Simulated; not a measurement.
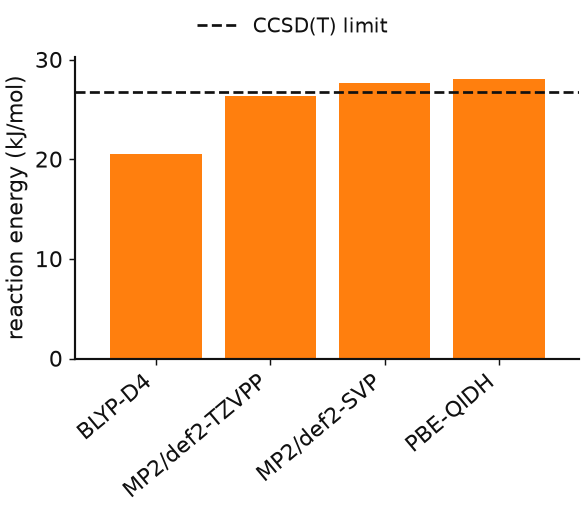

Electronic reaction energy of SiHOCl₂F (O[Si](F)(Cl)Cl) + CH₈GeSSi (CS[SiH2][GeH3]) → CH₃Cl₂FSSi (CS[Si](F)(Cl)Cl) + GeSiH₆O (O[SiH2][GeH3]) (SMILES in brackets) at several levels (functionals in def2-TZVPP unless a basis is named), isolated molecules at PBE0-D4 triple-zeta geometries, minima by their frequencies, no zero-point or thermal terms. The line is frozen-core CCSD(T) at the basis limit (MP2 extrapolated from triple and quadruple zeta, plus CCSD(T) less MP2 in a smaller set). PBE-QIDH holds a correlation term that converges slowly with the basis, so part of the distance to the limit is basis error. No dispersion term is added to PBE-QIDH. The distance of MP2/def2-TZVPP and MP2/def2-SVP to the limit includes basis error.

Q: What range do the values span, the line included?

A: From 20.5 kJ/mol (BLYP-D4) to 28.1 kJ/mol (PBE-QIDH).

Q: Give the values.

A:
```csv
level,kJ/mol,less CCSD(T) limit
BLYP-D4,20.5,−6.2
MP2/def2-TZVPP,26.4,−0.4
MP2/def2-SVP,27.7,1.0
PBE-QIDH,28.1,1.3
CCSD(T) limit,26.7,0.0
```

Caveats: no scalar relativity up to krypton; outer-core shells are correlated without core-valence functions, which makes the correlated values less sure; one conformer of each flexible molecule.
